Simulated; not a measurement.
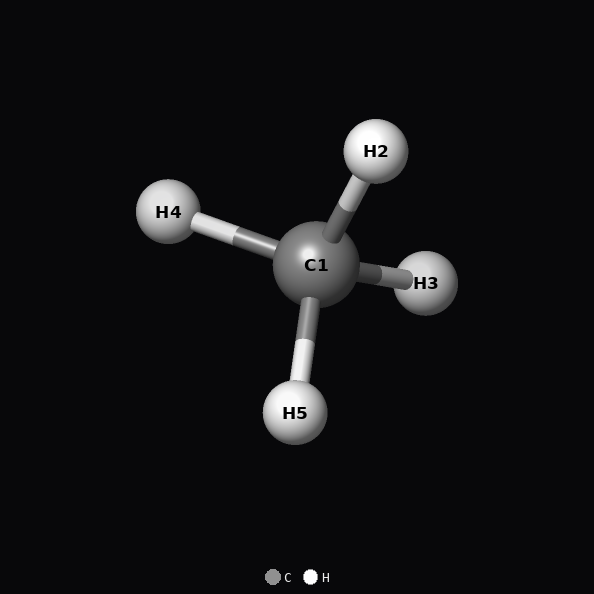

Atoms carry their numbers in the input. Computed geometry: PBE0-D4/def2-TZVP optimisation. No frequency run is at hand to confirm it as a minimum.

List the bonds and their lengths.

```
 bond  length (Å)
C1–H2       1.090
C1–H3       1.090
C1–H4       1.090
C1–H5       1.090
```

Cost: the PBE0-D4/def2-TZVP relaxation behind this (5 atoms in its input) took 1.2 s on 2 threads of Arm Neoverse V1. The host was shared, and the program was a development build.
